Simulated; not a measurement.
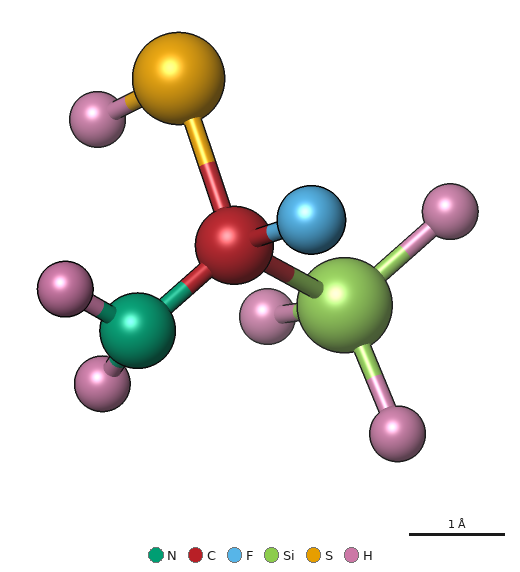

CH₆FNSSi, before the relaxation. The picture is a ball-and-stick view, seen at a tilt.

The start comes from PBE-D4/def2-SVP.

All numbers below come from RKS PBE0-D4/def2-TZVP.

Input file:
```yaml
crystal:
  periodic: [false, false, false]
  atoms:
    - {symbol: N, position_ang: [0.024593, 1.098560, 1.104429]}
    - {symbol: C, position_ang: [0.154980, 0.589182, -0.197952]}
    - {symbol: F, position_ang: [1.113283, 1.333405, -0.903768]}
    - {symbol: Si, position_ang: [0.700973, -1.257717, -0.280388]}
    - {symbol: S, position_ang: [-1.375144, 0.807164, -1.314813]}
    - {symbol: H, position_ang: [-0.309492, 0.424509, 1.798123]}
    - {symbol: H, position_ang: [-0.519072, 1.969737, 1.150365]}
    - {symbol: H, position_ang: [0.937085, -1.621976, -1.712077]}
    - {symbol: H, position_ang: [-0.400496, -2.100920, 0.307335]}
    - {symbol: H, position_ang: [1.956599, -1.468804, 0.523164]}
    - {symbol: H, position_ang: [-2.217908, 0.169860, -0.453917]}
basis:
  gaussian: {orbitals: def2-TZVP}
hamiltonian: {xc: pbe0, dispersion: d4}
relax: {f_tol: 0.005, max_steps: 150}
```

Run as
```bash
dft run in.yaml --threads 4 --pin off --events-out ev --progress --plain --max-ram 10444MiB
```

### Where does the relaxation end?

Over 19 accepted moves (20 points after the start) the energy falls by 4.73 kcal/mol. Largest force component: 0.71 eV/Å at the start, 0.0021 eV/Å at the end. The line search rejected the trial step at point 12 of the run, counted from 0. The largest move after the best rigid fit is that of H6, 0.91 Å. By element the largest moves are H 0.91 Å, N 0.32 Å, C 0.13 Å, F 0.12 Å, Si 0.07 Å, S 0.03 Å. Near-neighbour distances that change, for instance: C2–S5 1.907 → 1.830 Å, Si4–H9 1.507 → 1.483 Å, S5–H11 1.363 → 1.342 Å, C2–Si4 1.928 → 1.910 Å. Bond angles that change, for instance: N1–C2–S5 115.3° → 110.7°, N1–C2–F3 109.7° → 112.7°, Si4–C2–S5 108.2° → 110.3°. The run took 80 s on 4 threads of Arm Neoverse V1 (shared host).

Final geometry:

```xyz
11

N    -0.2544    0.9403    1.1099
C     0.0439    0.5315   -0.1940
F     1.0438    1.3295   -0.8023
Si    0.6331   -1.2826   -0.2878
S    -1.3927    0.7917   -1.2973
H     0.5173    0.8098    1.7510
H    -0.6079    1.8888    1.1528
H     1.1288   -1.5514   -1.6562
H    -0.5118   -2.1649    0.0444
H     1.7226   -1.4859    0.7078
H    -2.2573    0.1361   -0.5078
```

After the run, drawn alike:

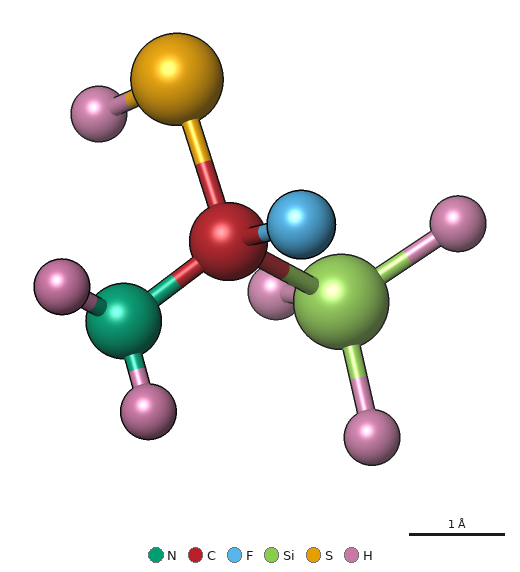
